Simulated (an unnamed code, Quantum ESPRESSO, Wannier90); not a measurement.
# straight chain of alternating Au and Cl, spacing 2.21 Å: Wannier functions and conductance, part 3 of 5

Wanted: localised orbitals and the quantum conductance of this wire: straight chain of alternating Au and Cl, spacing 2.21 Å.

Quantum ESPRESSO 7.5 and Wannier90 3.1.0; plane-wave DFT, PBE, GBRV ultrasoft pseudopotentials; cross-check by the unnamed code with PAW datasets.

So far. Step 2 (SCF with pw.x): The run needed 11 iterations to bring the estimated error under 1e-07 Ry.

**6. Localisation, bands and conductance**

Level of this step: maximally localised Wannier functions and ballistic conductance; plane-wave DFT, PBE, GBRV ultrasoft pseudopotentials (Wannier90).

After disentangling and localising, transport_mode = bulk builds principal layers from hoppings within dist_cutoff and counts open channels.

Contents of wan.win:

```
num_wann = 10
num_bands = 25
num_iter = 200
num_print_cycles = 20
conv_tol = 1e-8
conv_window = 5
guiding_centres = true
dis_num_iter = 1500
dis_conv_tol = 1e-8
dis_win_min = -14.2267
dis_win_max = 5.7733
dis_froz_max = -1.7267
search_shells = 120
fermi_energy = -3.2267

transport = true
transport_mode = bulk
one_dim_axis = z
dist_cutoff = 17.61
dist_cutoff_mode = one_dim
tran_win_min = -4.0
tran_win_max = 2.0
tran_energy_step = 0.02

bands_plot = true
bands_num_points = 96
begin kpoint_path
G 0.0 0.0 0.0 Z 0.0 0.0 0.5
end kpoint_path

begin projections
Au:s;d
Cl:s;p
end projections

begin unit_cell_cart
ang
  8.0000000000 0.0000000000 0.0000000000
  0.0000000000 8.0000000000 0.0000000000
  0.0000000000 0.0000000000 4.4284000000
end unit_cell_cart

begin atoms_frac
  Au 0.0000000000 0.0000000000 0.0000000000
  Cl 0.0000000000 0.0000000000 0.5000000000
end atoms_frac

mp_grid = 1 1 8
begin kpoints
  0.0 0.0 0.0000000000
  0.0 0.0 0.1250000000
  0.0 0.0 0.2500000000
  0.0 0.0 0.3750000000
  0.0 0.0 0.5000000000
  0.0 0.0 0.6250000000
  0.0 0.0 0.7500000000
  0.0 0.0 0.8750000000
end kpoints
```

Launch:

```console
$ OMP_NUM_THREADS=1 wannier90.x wan > wan.run.log
```

Output:

```text
[banner, memory and clock lines left out]
+---------------------------------------------------+
             |                                                   |
             |                   WANNIER90                       |
             |                                                   |
             +---------------------------------------------------+
             |                                                   |
             |        Welcome to the Maximally-Localized         |
             |        Generalized Wannier Functions code         |
             |                             |
             |                                                   |
             |                                                   |
             |  Wannier90 Developer Group:                       |
             |    Giovanni Pizzi    (EPFL)                       |
             |    Valerio Vitale    (Cambridge)                  |
             |    David Vanderbilt  (Rutgers University)         |
             |    Nicola Marzari    (EPFL)                       |
             |    Ivo Souza         (Universidad del Pais Vasco) |
             |    Arash A. Mostofi  (Imperial College London)    |
             |    Jonathan R. Yates (University of Oxford)       |
             |                                                   |
             |  For the full list of Wannier90 3.x authors,      |
             |  please check the code documentation and the      |
             |  README on the GitHub page of the code            |
             |                                                   |
             |                                                   |
             |                                                   |
             |  [ref] "Wannier90 as a community code:            |
             |        new features and applications",            |
             |        165902 (2020).                             |
             |            |
             |                                                   |
             |  in any publications arising from the use of      |
             |                                                   |
             |  [ref] "Maximally Localized Generalised Wannier   |
             |         Functions for Composite Energy Bands"     |
             |         N. Marzari and D. Vanderbilt              |
             |         Phys. Rev. B 56 12847 (1997)              |
             |                                                   |
             |  [ref] "Maximally Localized Wannier Functions     |
             |         for Entangled Energy Bands"               |
             |         I. Souza, N. Marzari and D. Vanderbilt    |
             |         Phys. Rev. B 65 035109 (2001)             |
             |                                                   |
             |                                                   |
             | Copyright (c) 1996-2020                           |
             |        The Wannier90 Developer Group and          |
             |        individual contributors                    |
             |                                                   |
             |      Release: 3.1.0        5th March    2020      |
             |                                                   |
             | This program is free software; you can            |
             | redistribute it and/or modify it under the terms  |
             | of the GNU General Public License as published by |
             | the Free Software Foundation; either version 2 of |
             | the License, or (at your option) any later version|
             |                                                   |
             | This program is distributed in the hope that it   |
             | will be useful, but WITHOUT ANY WARRANTY; without |
             | even the implied warranty of MERCHANTABILITY or   |
             | FITNESS FOR A PARTICULAR PURPOSE. See the GNU     |
             | General Public License for more details.          |
             |                                                   |
             | You should have received a copy of the GNU General|
             | Public License along with this program; if not,   |
             | write to the Free Software Foundation, Inc.,      |
             | 675 Mass Ave, Cambridge, MA 02139, USA.           |
             |                                                   |
             +---------------------------------------------------+
[date or host left out]
             +---------------------------------------------------+

 ******************************************************************************
 * -> Using CODATA 2006 constant values                                       *
 *    (                      *
 * -> Using Bohr value from CODATA                                            *
 ******************************************************************************

 Running in serial (with parallel executable)

                                    ------
                                    SYSTEM
                                    ------

                              Lattice Vectors (Ang)
                    a_1     8.000000   0.000000   0.000000
                    a_2     0.000000   8.000000   0.000000
                    a_3     0.000000   0.000000   4.428400

                   Unit Cell Volume:     283.41760  (Ang^3)

                        Reciprocal-Space Vectors (Ang^-1)
                    b_1     0.785398   0.000000   0.000000
                    b_2     0.000000   0.785398   0.000000
                    b_3     0.000000   0.000000   1.418839

 *----------------------------------------------------------------------------*
 |   Site       Fractional Coordinate          Cartesian Coordinate (Ang)     |
 +----------------------------------------------------------------------------+
 | Au   1   0.00000   0.00000   0.00000   |    0.00000   0.00000   0.00000    |
 | Cl   1   0.00000   0.00000   0.50000   |    0.00000   0.00000   2.21420    |
 *----------------------------------------------------------------------------*
                                ------------
                                K-POINT GRID
                                ------------

             Grid size =  1 x  1 x  8      Total points =    8

 *---------------------------------- MAIN ------------------------------------*
 |  Number of Wannier Functions               :                10             |
 |  Number of Objective Wannier Functions     :                10             |
 |  Number of input Bloch states              :                25             |
[...]
Sum of centres and spreads (  0.000000, -0.000000,  8.856800 )    15.32805819

     20    -0.168E-03     0.0579178349       15.3280581862       0.18  <-- CONV
        O_D=      0.0000000 O_OD=      0.6161241 O_TOT=     15.3280582 <-- SPRD
 Delta: O_D= -0.3291538E-13 O_OD= -0.1675950E-03 O_TOT= -0.1675950E-03 <-- DLTA
 Cycle:     40
[...]
Sum of centres and spreads (  0.000000, -0.000000,  8.856800 )    15.32584993

     40    -0.149E-03     0.0465796832       15.3258499268       0.20  <-- CONV
        O_D=      0.0000000 O_OD=      0.6139158 O_TOT=     15.3258499 <-- SPRD
 Delta: O_D=  0.1221114E-08 O_OD= -0.1490471E-03 O_TOT= -0.1490459E-03 <-- DLTA
 Cycle:     60
[...]
Sum of centres and spreads (  0.000000, -0.000000,  8.856800 )    15.32409607

     60    -0.183E-04     0.0174749842       15.3240960686       0.23  <-- CONV
        O_D=      0.0000005 O_OD=      0.6121615 O_TOT=     15.3240961 <-- SPRD
 Delta: O_D= -0.1694992E-06 O_OD= -0.1814998E-04 O_TOT= -0.1831948E-04 <-- DLTA
 Cycle:     80
[...]
Sum of centres and spreads (  0.000000, -0.000000,  8.856800 )    15.32287814

     80    -0.561E-04     0.0329645365       15.3228781376       0.25  <-- CONV
        O_D=      0.0000017 O_OD=      0.6109423 O_TOT=     15.3228781 <-- SPRD
 Delta: O_D=  0.2160963E-06 O_OD= -0.5634838E-04 O_TOT= -0.5613228E-04 <-- DLTA
 Cycle:    100
[...]
Sum of centres and spreads (  0.000000, -0.000000,  8.856800 )    15.32212584

    100    -0.507E-04     0.0278305002       15.3221258385       0.27  <-- CONV
        O_D=      0.0000012 O_OD=      0.6101905 O_TOT=     15.3221258 <-- SPRD
 Delta: O_D= -0.6224499E-06 O_OD= -0.5008571E-04 O_TOT= -0.5070816E-04 <-- DLTA

 Writing checkpoint file wan.chk... done

 Cycle:    120
[...]
Sum of centres and spreads (  0.000000, -0.000000,  8.856800 )    15.32154868

    120    -0.582E-05     0.0099515567       15.3215486781       0.29  <-- CONV
        O_D=      0.0000001 O_OD=      0.6096145 O_TOT=     15.3215487 <-- SPRD
 Delta: O_D= -0.1844449E-06 O_OD= -0.5639016E-05 O_TOT= -0.5823461E-05 <-- DLTA
 Cycle:    140
[...]
Sum of centres and spreads (  0.000000, -0.000000,  8.856800 )    15.32116957

    140    -0.171E-04     0.0181437183       15.3211695733       0.31  <-- CONV
        O_D=      0.0000005 O_OD=      0.6092349 O_TOT=     15.3211696 <-- SPRD
 Delta: O_D=  0.7982699E-07 O_OD= -0.1719655E-04 O_TOT= -0.1711672E-04 <-- DLTA
 Cycle:    160
[...]
Sum of centres and spreads (  0.000000, -0.000000,  8.856800 )    15.32094510

    160    -0.149E-04     0.0150813741       15.3209451041       0.34  <-- CONV
        O_D=      0.0000004 O_OD=      0.6090106 O_TOT=     15.3209451 <-- SPRD
 Delta: O_D= -0.1762338E-06 O_OD= -0.1476238E-04 O_TOT= -0.1493861E-04 <-- DLTA
 Cycle:    180
[...]
Sum of centres and spreads (  0.000000, -0.000000,  8.856800 )    15.32077795

    180    -0.166E-05     0.0053203176       15.3207779534       0.36  <-- CONV
        O_D=      0.0000000 O_OD=      0.6088438 O_TOT=     15.3207780 <-- SPRD
 Delta: O_D= -0.5282272E-07 O_OD= -0.1606729E-05 O_TOT= -0.1659552E-05 <-- DLTA
 Cycle:    200
[...]
Sum of centres and spreads (  0.000000, -0.000000,  8.856800 )    15.32067039

    200    -0.483E-05     0.0096292330       15.3206703910       0.38  <-- CONV
        O_D=      0.0000002 O_OD=      0.6087361 O_TOT=     15.3206704 <-- SPRD
 Delta: O_D=  0.2258940E-07 O_OD= -0.4856642E-05 O_TOT= -0.4834053E-05 <-- DLTA

 Writing checkpoint file wan.chk... done

 Final State
[...]
WF centre and spread    3  ( -0.000000,  0.000000, -0.000000 )     0.88201078
  WF centre and spread    4  ( -0.000000,  0.000000,  0.000000 )     0.88201078
  WF centre and spread    5  ( -0.000000,  0.000000, -0.000000 )     0.77139354
  WF centre and spread    6  ( -0.000000, -0.000000,  0.000000 )     0.78199827
  WF centre and spread    7  (  0.000000, -0.000000,  2.214200 )     4.39391577
  WF centre and spread    8  (  0.000000,  0.000000,  2.214200 )     1.51270332
  WF centre and spread    9  ( -0.000000,  0.000000,  2.214200 )     1.16377712
  WF centre and spread   10  ( -0.000000,  0.000000,  2.214200 )     1.16377712
  Sum of centres and spreads (  0.000000, -0.000000,  8.856800 )    15.32067039

         Spreads (Ang^2)       Omega I      =    14.711934093
        ================       Omega D      =     0.000000151
                               Omega OD     =     0.608736147
    Final Spread (Ang^2)       Omega Total  =    15.320670391

 Writing checkpoint file wan.chk... done

 *---------------------------------------------------------------------------*
 |                               PLOTTING                                    |
 *---------------------------------------------------------------------------*

 Translated centres
    translation centre in fractional coordinate:  0.000000  0.000000  0.250000
  WF centre     1  ( -0.000000, -0.000000,  0.000000 )
  WF centre     2  (  0.000000, -0.000000, -0.000000 )
  WF centre     3  ( -0.000000,  0.000000, -0.000000 )
  WF centre     4  ( -0.000000,  0.000000,  0.000000 )
  WF centre     5  ( -0.000000,  0.000000, -0.000000 )
  WF centre     6  ( -0.000000, -0.000000,  0.000000 )
  WF centre     7  (  0.000000, -0.000000,  2.214200 )
  WF centre     8  (  0.000000,  0.000000,  2.214200 )
  WF centre     9  ( -0.000000,  0.000000,  2.214200 )
  WF centre    10  ( -0.000000,  0.000000,  2.214200 )

 Calculating interpolated band-structure

 *---------------------------------------------------------------------------*
 |                              TRANSPORT                                    |
 *---------------------------------------------------------------------------*

 Calculation of Quantum Conductance and DoS: bulk mode

 Maximum imaginary part of the real-space Hamiltonian:     0.000021

     Maximum real part of the real-space Hamiltonian at each lattice point
            Lattice point R           Max |H_ij(R)|
                  -5                     0.000000
                  -4                     0.009810
                  -3                     0.027632
                  -2                     0.149173
                  -1                     2.768293
                   0                     7.792677
                   1                     2.768293
                   2                     0.149173
                   3                     0.027632
                   4                     0.009810
                   5                     0.000000

 Number of unit cells inside the principal layer:     4
 Number of Wannier Functions inside the principal layer:    40

 Calculating quantum conductance and density of states... done

 All done: wannier90 exiting
[key lines of the parts left out:]
|  Fermi energy (eV)                         :            -3.227             |
```

Numbers from this step:

```
lead channels at the Fermi level, one spin                                        : 2.00e-9
total spread                                                                      : 15.32 Å²
gauge-invariant spread                                                            : 14.71 Å²
largest misfit to plane-wave levels between mesh points, inside the frozen window : 0.003771 eV
```

Per spin. The quantum conductance of the perfect wire, open channels by energy, zero at the Fermi level:

```tsv
energy (eV)	quantum conductance of the perfect wire, open channels
-4.0000	2
-3.7600	2
-3.5000	2
-3.2600	2
-3.0000	3
-2.7600	3
-2.5000	3
-2.2600	3
-2.0000	2
-1.7600	2
-1.5000	2
-1.2600	2
-1.0200	2
-0.7600	4.4e-8
-0.5000	1.0e-9
-0.2600	0
0.0000	2.0e-9
0.2400	3.7e-8
0.5000	1.000
0.7400	1
1.0000	1
1.2400	1
1.5000	1
1.7400	1
2.0000	1
```

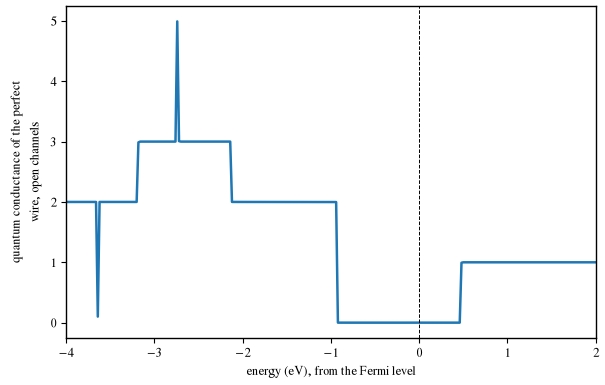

Quantum conductance of the perfect wire, open channels, plotted against energy.

Wannier functions:

```tsv
no.	x (Å)	y (Å)	z (Å)	spread (Å²)
1	0	0	0	2.327
2	0	0	0	1.442
3	0	0	0	0.882
4	0	0	0	0.882
5	0	0	0	0.7714
6	0	0	0	0.782
7	0	0	2.214	4.394
8	0	0	2.214	1.513
9	0	0	2.214	1.164
10	0	0	2.214	1.164
```

The electronic bands at the labelled points (eV, zero at the Fermi level; v1 is the highest filled band, c1 the lowest empty one):

```tsv
point	v4	v3	v2	v1	c1	c2
Γ	-3.64	-3.18	-2.74	-2.74	0.48	5.75
Z	-2.72	-2.12	-0.93	-0.93	5.86	6.54
```

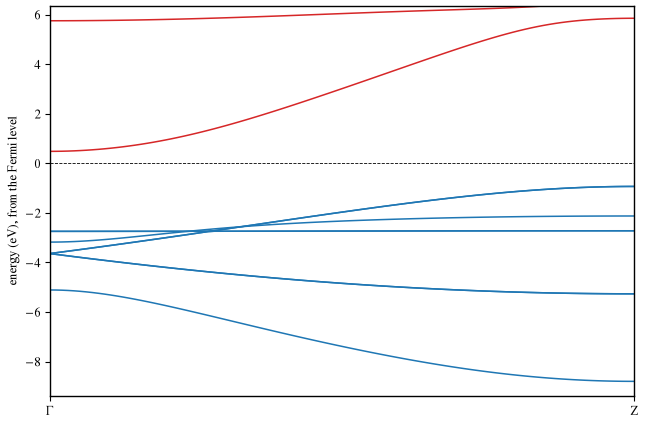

Electronic bands along the path; lines of filled and empty bands in two colours.

Bands and channels are those of the Wannier model: bands that were not projected, and all outside the frozen window, are missing or only approximate.

**7. Neighbour list from wannier90 -pp, with dis_froz_max − E_F = -2.0**

A sensitivity test on the input.

wan_w.win, as its differences from the input of step 6:

```diff
@@ -11,3 +11,3 @@
 dis_win_max = 5.7733
-dis_froz_max = -1.7267
+dis_froz_max = -5.2267
 search_shells = 120
```

Launch:

```console
$ OMP_NUM_THREADS=1 wannier90.x -pp wan_w > wan_w.pp.log
```

**8. Overlaps and projections**

The follow-up step for that run.

Contents of wan_w.p2w.in:

```
&inputpp
  prefix = 'nscf'
  outdir = './out'
  seedname = 'wan_w'
  write_mmn = .true.
  write_amn = .true.
  write_unk = .false.
/
```

Launch:

```console
$ OMP_NUM_THREADS=1 mpirun -n 2 pw2wannier90.x -in wan_w.p2w.in > wan_w.p2w.out
```

[end of part 3 of 5]

[Logs are printed without paths, hosts, clocks, repeated set-up lines and the standing remarks that a program may print on its own settings, such as how far it seeks lower states.]

[Hosts, paths, dates, database ids (printed as entryN), source tags and the programs' standing remarks are cut or masked in the printed files.]

[Maps of the electrostatic potential energy from the unnamed code leave out the sawtooth potential of an applied field or a dipole correction, so their vacuum need not be flat; planar profiles and work functions include it.]
